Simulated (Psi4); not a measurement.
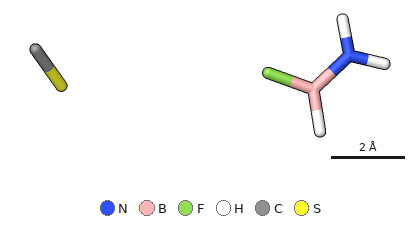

Figure 1. The structure as given in the input (stick view, seen on its broad side).

**CH$_{3}$BFNS: interaction calculation (part 1 of 2)**

- system: CH$_{3}$BFNS
- method: SVWN-RPA/6-31G*, RKS (Psi4 1.11)

The geometry comes from this level: GFN2-xTB.

Input (job.in):
```
memory 1600 MB

molecule mol {
  0 1
  N     -0.317660     0.349540    -1.855610
  B      0.266380    -0.405650    -0.858710
  F      0.130010     0.015240     0.401150
  H     -0.278860     0.124510    -2.832840
  H     -0.828080     1.194180    -1.658160
  H      0.867480    -1.389650    -1.054240
  --
  0 1
  C      0.257130     0.724750     6.879770
  S      0.007820    -0.540420     6.073260
  symmetry c1
  no_reorient
  no_com
}

set globals {
  basis     6-31G*
  reference rks
}

e = energy("svwn", bsse_type='vmfc')
```

Machine: 1 thread of Intel Xeon @ 2.60GHz (Ice Lake), 24 GiB of memory available, shared host.

Command:
```bash
psi4 job.in job.out -n 1
```

Output:
```
Psi4 1.11 release

  //>>>>>>>>>>>>>>>>>>>>>>>>>>>>>>>>>>>//
  //   ManyBody Setup: N-Body Levels 2 //
  //<<<<<<<<<<<<<<<<<<<<<<<<<<<<<<<<<<<//

    Model chemistry "(auto)" (§A):          5
        Number of 1-body computations:      4 (nocp: 2, cp: 2, vmfc_compute: 4)
        Number of 2-body computations:      1 (nocp: 1, cp: 1, vmfc_compute: 1)

    -----------------------------------------------------------------------
                               Psi4 1.11 release

    h
    h
    h

    -----------------------------------------------------------------------

    Memory:     1.5 GiB
    Threads:    1
                ecpint, einsums, f̶o̶r̶t̶e̶, gauxc, gcp, g̶d̶m̶a̶, geometric, g̶p̶u̶_̶d̶f̶c̶c̶,
                i̶n̶t̶e̶g̶r̶a̶t̶o̶r̶x̶x̶, i̶p̶i̶, libefp, m̶d̶i̶, m̶p̶2̶d̶, m̶r̶c̶c̶, ooo,
                o̶p̶e̶n̶f̶e̶r̶m̶i̶o̶n̶p̶s̶i̶4̶, pcmsolver, p̶s̶i̶4̶f̶o̶c̶k̶c̶i̶, p̶s̶i̶x̶a̶s̶,
                p̶y̶e̶i̶n̶s̶u̶m̶s̶, r̶e̶s̶p̶, s̶i̶m̶i̶n̶t̶, s̶n̶s̶m̶p̶2̶,
                v̶2̶r̶d̶m̶_̶c̶a̶s̶s̶c̶f̶

   => Loading Basis Set <=

    Name: 6-31G*
    Role: ORBITAL
    Keyword: BASIS

         ---------------------------------------------------------
                                   SCF
                              RKS Reference
                        1 Threads,   1525 MiB Core
         ---------------------------------------------------------

  ==> Geometry <==

    Molecular point group: c1
    Full point group: C1

    Geometry (in Bohr), charge = 0, multiplicity = 1:

       Center              X                  Y                   Z               Mass
    ------------   -----------------  -----------------  -----------------  -----------------
         N           -0.600290401013     0.660534869892    -3.506594695661    14.003074004430
         B            0.503385245300    -0.766567402792    -1.622726721192    11.009305360000
         F            0.245683293571     0.028799426152     0.758063635227    18.998403162730
         H           -0.526969027345     0.235289799881    -5.353291757242     1.007825032230
         H           -1.564844409969     2.256673144499    -3.133468272189     1.007825032230
         H            1.639299619312    -2.626057910242    -1.992224870503     1.007825032230

  Running in c1 symmetry.

  Rotational constants: A =      1.79629  B =      0.23043  C =      0.20523 [cm^-1]
  Rotational constants: A =  53851.53802  B =   6908.13639  C =   6152.77970 [MHz]
  Nuclear repulsion =   65.602462993044384

  Charge       = 0
  Multiplicity = 1
  Electrons    = 24
  Nalpha       = 12
  Nbeta        = 12

  ==> Algorithm <==

  SCF Algorithm Type is DF.
  DIIS enabled.
  MOM disabled.
  Fractional occupation disabled.
  Guess Type is SAD.
  Energy threshold   = 1.00e-06
  Density threshold  = 1.00e-06
  Integral threshold = 1.00e-12

  ==> Primary Basis <==

  Basis Set: 6-31G*
    Blend: 6-31G*
    Number of shells: 24
    Number of basis functions: 51
    Number of Cartesian functions: 51
    Spherical Harmonics?: false
    Max angular momentum: 2

  ==> DFT Potential <==

   => LibXC <=

    Version 7.1.2

   => Composite Functional: SVWN <=

    Slater exchange
    Vosko, Wilk & Nusair (VWN5_RPA)

    Deriv               =              1
    GGA                 =          FALSE
    Meta                =          FALSE

    Exchange Hybrid     =          FALSE
    MP2 Hybrid          =          FALSE

   => Exchange Functionals <=

    1.0000         XC_LDA_X

   => Correlation Functionals <=

    1.0000   XC_LDA_C_VWN_RPA

   => LibXC Density Thresholds  <==

    XC_LDA_C_VWN_RPA:  1.00E-15
    XC_LDA_X:  1.00E-15

   => Molecular Quadrature <=

    Radial Scheme          =       TREUTLER
    Pruning Scheme         =           NONE
    Nuclear Scheme         =       TREUTLER

    Blocking Scheme        =         OCTREE
    BS radius alpha        =              1
    Pruning alpha          =              1
    Radial Points          =             75
    Spherical Points       =            302
    Total Points           =         129897
    Total Blocks           =           1046
    Max Points             =            256
    Max Functions          =             51
    Weights Tolerance      =       1.00E-15

   => Loading Basis Set <=

    Name: (6-31G* AUX)
    Role: JKFIT
    Keyword: DF_BASIS_SCF

  ==> Integral Setup <==

  DFHelper Memory: AOs need 0.008 GiB; user supplied 1.074 GiB.
  SCF_SUBTYPE=INCORE selected. In-core MEM_DF algorithm will be used.
  Using in-core AOs.

  ==> MemDFJK: Density-Fitted J/K Matrices <==

    J tasked:                   Yes
    K tasked:                    No
    wK tasked:                   No
    Memory [MiB]:              1099
    Algorithm:                 Core
    Schwarz Cutoff:           1E-12
    Mask sparsity (%):       0.0769
    Fitting Condition:        1E-10

   => Auxiliary Basis Set <=

  Basis Set: (6-31G* AUX)
    Blend: CC-PVDZ-JKFIT
    Number of shells: 99
    Number of basis functions: 318
    Number of Cartesian functions: 318
    Spherical Harmonics?: false
    Max angular momentum: 3

  Cached 100.0% of DFT collocation blocks in 0.044 [GiB].

  Minimum eigenvalue in the overlap matrix is 5.4383175318E-03.
  Reciprocal condition number of the overlap matrix is 8.6146363360E-04.
    Using symmetric orthogonalization.

  ==> Pre-Iterations <==

  SCF Guess: Superposition of Atomic Densities via on-the-fly atomic UHF (no occupation information).

   -------------------------
    Irrep   Nso     Nmo
   -------------------------
     A         51      51
   -------------------------
    Total      51      51
   -------------------------

  ==> Iterations <==

                           Total Energy        Delta E     RMS |[F,P]|

   @DF-RKS iter SAD:  -180.00773974507143   -1.80008e+02   0.00000e+00
   @DF-RKS iter   1:  -180.13212569908956   -1.24386e-01   1.62360e-02 ADIIS/DIIS
   @DF-RKS iter   2:  -179.52349830655905    6.08627e-01   2.58670e-02 ADIIS/DIIS
   @DF-RKS iter   3:  -180.40153527368835   -8.78037e-01   4.17025e-03 ADIIS/DIIS
   @DF-RKS iter   4:  -180.42136565887657   -1.98304e-02   1.91398e-03 ADIIS/DIIS
   @DF-RKS iter   5:  -180.42376367381567   -2.39801e-03   8.29102e-04 ADIIS/DIIS
   @DF-RKS iter   6:  -180.42444880565770   -6.85132e-04   6.29285e-05 DIIS
   @DF-RKS iter   7:  -180.42445451789786   -5.71224e-06   8.47081e-06 DIIS
   @DF-RKS iter   8:  -180.42445461669035   -9.87925e-08   1.74976e-06 DIIS
   @DF-RKS iter   9:  -180.42445462060135   -3.91100e-09   2.15508e-07 DIIS
  Energy and wave function converged.

  ==> Post-Iterations <==

   Electrons on quadrature grid:
      Ntotal   =   23.9999975459 ; deviation = -2.454e-06

    Orbital Energies [Eh]
    ---------------------

    Doubly Occupied:

       1A    -24.097919     2A    -13.888940     3A     -6.464922
       4A     -1.081546     5A     -0.805323     6A     -0.499890
       7A     -0.486570     8A     -0.437851     9A     -0.384780
      10A     -0.381388    11A     -0.299282    12A     -0.265940

    Virtual:

      13A     -0.000913    14A      0.042830    15A      0.086134
      16A      0.132664    17A      0.175563    18A      0.263195
      19A      0.371893    20A      0.393498    21A      0.496844
      22A      0.506558    23A      0.659883    24A      0.662376
      25A      0.794963    26A      0.825100    27A      0.855625
      28A      0.956647    29A      1.084751    30A      1.085942
      31A      1.140875    32A      1.179048    33A      1.274812
      34A      1.337260    35A      1.449014    36A      1.599521
      37A      1.612270    38A      1.671038    39A      1.761707
      40A      1.804844    41A      1.920890    42A      2.090307
      43A      2.116155    44A      2.231236    45A      2.291905
      46A      2.473416    47A      2.749496    48A      3.051363
      49A      3.377753    50A      3.713526    51A      4.239145

    Final Occupation by Irrep:
              A
    DOCC [    12 ]
    NA   [    12 ]
    NB   [    12 ]

  @DF-RKS Final Energy:  -180.42445462060135

   => Energetics <=

    Nuclear Repulsion Energy =             65.6024629930443837
    One-Electron Energy =                -378.9358183274213729
    Two-Electron Energy =                 154.5766390953824896
    DFT Exchange-Correlation Energy =     -21.6677383816068811
    Empirical Dispersion Energy =           0.0000000000000000
    VV10 Nonlocal Energy =                  0.0000000000000000
    Total Energy =                       -180.4244546206013524

Computation Completed

Properties will be evaluated at   0.000000,   0.000000,   0.000000 [a0]

Properties computed using the SCF density matrix

 Multipole Moments:

 ------------------------------------------------------------------------------------
     Multipole            Electronic (a.u.)      Nuclear  (a.u.)        Total (a.u.)
 ------------------------------------------------------------------------------------

 L = 1.  Multiply by 2.5417464519 to convert [e a0] to [Debye]
 Dipole X            :         -0.3898751            0.0735292           -0.3163458
 Dipole Y            :         -0.5516741            0.9160069            0.3643329
 Dipole Z            :         35.4704917          -36.3162087           -0.8457169
 Magnitude           :                                                    0.9736787

 ------------------------------------------------------------------------------------

	total time  =          2 seconds =       0.03 minutes

    Psi4 run time: 0:00:01.79

    -----------------------------------------------------------------------
                               Psi4 1.11 release

    h
    h
    h

    -----------------------------------------------------------------------

    Memory:     1.5 GiB
    Threads:    1
                ecpint, einsums, f̶o̶r̶t̶e̶, gauxc, gcp, g̶d̶m̶a̶, geometric, g̶p̶u̶_̶d̶f̶c̶c̶,
                i̶n̶t̶e̶g̶r̶a̶t̶o̶r̶x̶x̶, i̶p̶i̶, libefp, m̶d̶i̶, m̶p̶2̶d̶, m̶r̶c̶c̶, ooo,
                o̶p̶e̶n̶f̶e̶r̶m̶i̶o̶n̶p̶s̶i̶4̶, pcmsolver, p̶s̶i̶4̶f̶o̶c̶k̶c̶i̶, p̶s̶i̶x̶a̶s̶,
                p̶y̶e̶i̶n̶s̶u̶m̶s̶, r̶e̶s̶p̶, s̶i̶m̶i̶n̶t̶, s̶n̶s̶m̶p̶2̶,
                v̶2̶r̶d̶m̶_̶c̶a̶s̶s̶c̶f̶

  ==> Geometry <==

    Molecular point group: c1
    Full point group: C1

    Geometry (in Bohr), charge = 0, multiplicity = 1:

       Center              X                  Y                   Z               Mass
    ------------   -----------------  -----------------  -----------------  -----------------
         C            0.485905278639     1.369579009426    13.000881106141    12.000000000000
         S            0.014777658301    -1.021245792720    11.476798088698    31.972071174400

  Running in c1 symmetry.

  Rotational constants: A =      1.12627  B =      0.00964  C =      0.00956 [cm^-1]
  Rotational constants: A =  33764.64048  B =    288.99994  C =    286.54732 [MHz]
  Nuclear repulsion =   33.400986833162101

  Charge       = 0
  Multiplicity = 1
  Electrons    = 22
  Nalpha       = 11
  Nbeta        = 11

  ==> Primary Basis <==

  Basis Set: 6-31G*
    Blend: 6-31G*
    Number of shells: 14
    Number of basis functions: 34
    Number of Cartesian functions: 34
    Spherical Harmonics?: false
    Max angular momentum: 2

   => Molecular Quadrature <=

    Radial Scheme          =       TREUTLER
    Pruning Scheme         =           NONE
    Nuclear Scheme         =       TREUTLER

    Blocking Scheme        =         OCTREE
    BS radius alpha        =              1
    Pruning alpha          =              1
    Radial Points          =             75
    Spherical Points       =            302
    Total Points           =          41903
    Total Blocks           =            377
    Max Points             =            256
    Max Functions          =             34
    Weights Tolerance      =       1.00E-15

  ==> Integral Setup <==

  DFHelper Memory: AOs need 0.002 GiB; user supplied 1.108 GiB.
  SCF_SUBTYPE=INCORE selected. In-core MEM_DF algorithm will be used.
  Using in-core AOs.

  ==> MemDFJK: Density-Fitted J/K Matrices <==

    J tasked:                   Yes
    K tasked:                    No
    wK tasked:                   No
    Memory [MiB]:              1134
    Algorithm:                 Core
    Schwarz Cutoff:           1E-12
    Mask sparsity (%):       0.0000
    Fitting Condition:        1E-10

   => Auxiliary Basis Set <=

  Basis Set: (6-31G* AUX)
    Blend: CC-PVDZ-JKFIT
    Number of shells: 60
    Number of basis functions: 211
    Number of Cartesian functions: 211
    Spherical Harmonics?: false
    Max angular momentum: 3

  Cached 100.0% of DFT collocation blocks in 0.010 [GiB].

  Minimum eigenvalue in the overlap matrix is 1.4474068541E-02.
  Reciprocal condition number of the overlap matrix is 2.8903577313E-03.
    Using symmetric orthogonalization.

  ==> Pre-Iterations <==

  SCF Guess: Superposition of Atomic Densities via on-the-fly atomic UHF (no occupation information).

   -------------------------
    Irrep   Nso     Nmo
   -------------------------
     A         34      34
   -------------------------
    Total      34      34
   -------------------------

  ==> Iterations <==

                           Total Energy        Delta E     RMS |[F,P]|

   @DF-RKS iter SAD:  -434.66362840745711   -4.34664e+02   0.00000e+00
   @DF-RKS iter   1:  -434.74053941780858   -7.69110e-02   1.58041e-02 ADIIS/DIIS
   @DF-RKS iter   2:  -434.08682032652916    6.53719e-01   3.00782e-02 ADIIS/DIIS
   @DF-RKS iter   3:  -434.89789839354995   -8.11078e-01   3.17865e-03 ADIIS/DIIS
   @DF-RKS iter   4:  -434.90400811290010   -6.10972e-03   1.34245e-03 ADIIS/DIIS
   @DF-RKS iter   5:  -434.90520971429771   -1.20160e-03   3.39835e-04 ADIIS/DIIS
   @DF-RKS iter   6:  -434.90528171175356   -7.19975e-05   1.88355e-05 DIIS
   @DF-RKS iter   7:  -434.90528193407158   -2.22318e-07   3.90316e-06 DIIS
   @DF-RKS iter   8:  -434.90528194528372   -1.12121e-08   2.98957e-07 DIIS
  Energy and wave function converged.

  ==> Post-Iterations <==

   Electrons on quadrature grid:
      Ntotal   =   22.0000007072 ; deviation = 7.072e-07

    Final Occupation by Irrep:
              A
    DOCC [    11 ]
    NA   [    11 ]
    NB   [    11 ]

  @DF-RKS Final Energy:  -434.90528194528372

   => Energetics <=

    Nuclear Repulsion Energy =             33.4009868331621007
    One-Electron Energy =                -666.4241591500508548
    Two-Electron Energy =                 227.7783198917959453
    DFT Exchange-Correlation Energy =     -29.6604295201908315
    Empirical Dispersion Energy =           0.0000000000000000
    VV10 Nonlocal Energy =                  0.0000000000000000
    Total Energy =                       -434.9052819452837184

Computation Completed

Properties will be evaluated at   0.000000,   0.000000,   0.000000 [a0]

Properties computed using the SCF density matrix

 Multipole Moments:

 ------------------------------------------------------------------------------------
     Multipole            Electronic (a.u.)      Nuclear  (a.u.)        Total (a.u.)
 ------------------------------------------------------------------------------------

 L = 1.  Multiply by 2.5417464519 to convert [e a0] to [Debye]
 Dipole X            :         -3.2641338            3.1518742           -0.1122596
 Dipole Y            :          7.5527765           -8.1224586           -0.5696821
 Dipole Z            :       -261.9972122          261.6340561           -0.3631562
 Magnitude           :                                                    0.6848520

 ------------------------------------------------------------------------------------

	total time  =          0 seconds =       0.00 minutes

    Psi4 run time: 0:00:00.48

    -----------------------------------------------------------------------
                               Psi4 1.11 release

    h
    h
    h

    -----------------------------------------------------------------------
```

The Psi4 run behind this (8 atoms in its input) took 12 s on one thread of Intel Xeon at 2.6 GHz (Ice Lake). The machine was shared with other jobs, which can slow a run.
